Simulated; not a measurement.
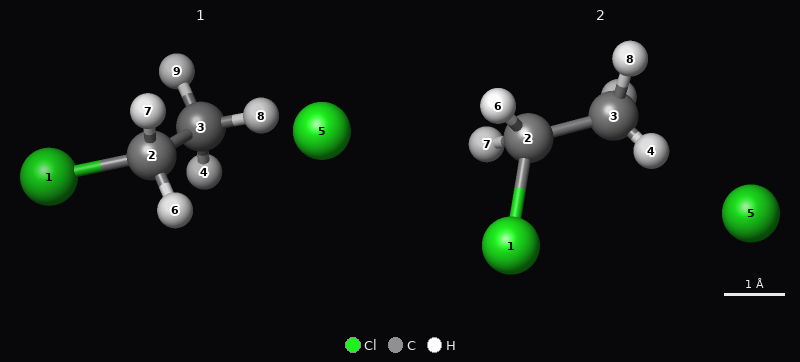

Two geometries of C$_{2}$H$_{5}$Cl$_{2}$ (charge −1) (started from a transition state, displaced along its imaginary mode), drawn at one scale. One is the start of a relaxation, the other its converged end. A ball-and-stick model, seen at a tilt.

All numbers below come from RKS PBE0-D4/def2-TZVPD. Set-up: force threshold 0.005 eV/Å; at most 200 steps.

Question: Which one is relaxed?

Answer: Structure 1 is the relaxed one. The largest move after the best rigid fit is that of Cl5, 2.38 Å. Largest moves by element: Cl 2.38 Å, H 2.22 Å, C 0.67 Å. Near-neighbour distances that change, for instance: H4–Cl5 1.975 → 4.187 Å, C3–H4 0.877 → 1.093 Å, Cl1–C2 1.955 → 1.822 Å, C3–H9 1.148 → 1.093 Å. Among the angles between lasting bonds that change: Cl1–C2–H6 95.9° → 106.5°, C2–C3–H4 118.7° → 111.4°, H8–C3–H9 103.5° → 109.7°. Among other motions, groups turn about C2–C3 by about 60°. Over 33 geometry steps the energy falls by 2.366 eV. Largest force component: 14 eV/Å at the start, 0.0015 eV/Å at the end. The run took about 5 core-minutes on a shared host.
